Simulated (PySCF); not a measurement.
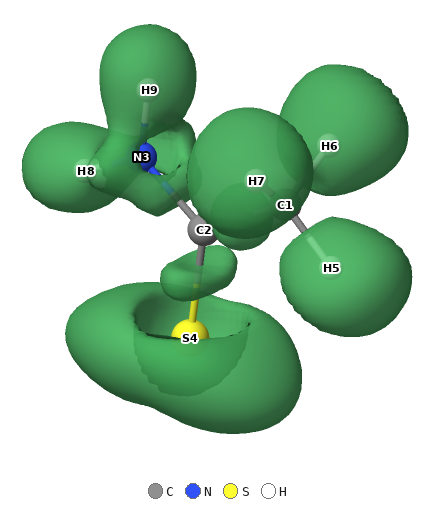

*C2H5NS (SMILES CC(N)=S). Isosurface of the ELF at 0.8 (green), seen at a tilt. Only the valence region is drawn (cores and ρ < 0.01 e/Å³ removed).*

Geometry: GFN2-xTB.

These are results of CAM-B3LYP/def2-SVPD, SCF density, gas phase in PySCF, not measurements.

```xyz
9

C    -1.0797    0.0036    0.2265
C     0.2751    0.4502   -0.2198
N     1.2588   -0.4603   -0.1321
S     0.5720    1.9568   -0.7870
H    -1.7935    0.8130    0.1086
H    -1.4088   -0.8509   -0.3649
H    -1.0512   -0.2961    1.2743
H     2.1876   -0.2021   -0.4213
H     1.0940   -1.3902    0.2149
```

Q: Where are the electrons localised?

A: At this value the surface marks out one region between bonded C–C atoms (shared pairs), one region between bonded C–S atoms (shared pairs), three regions around hydrogen nuclei, one ring or bowl of non-bonding electrons around S and one joined region spread over several atoms (H, N), in which their bonds and any lone pairs are merged. Along the contacts the grid gives the following. C–N (1.34 Å): the ELF peaks at about 0.90 between the atoms, as expected for a covalent bond. C–C (1.49 Å): the ELF peaks at about 0.95 between the atoms, as expected for a covalent bond.

The PySCF run behind this (9 atoms in its input) took 12 s on one thread of Arm Neoverse N1, with a peak memory of 0.54 GiB. The host was shared, so the time is rough.
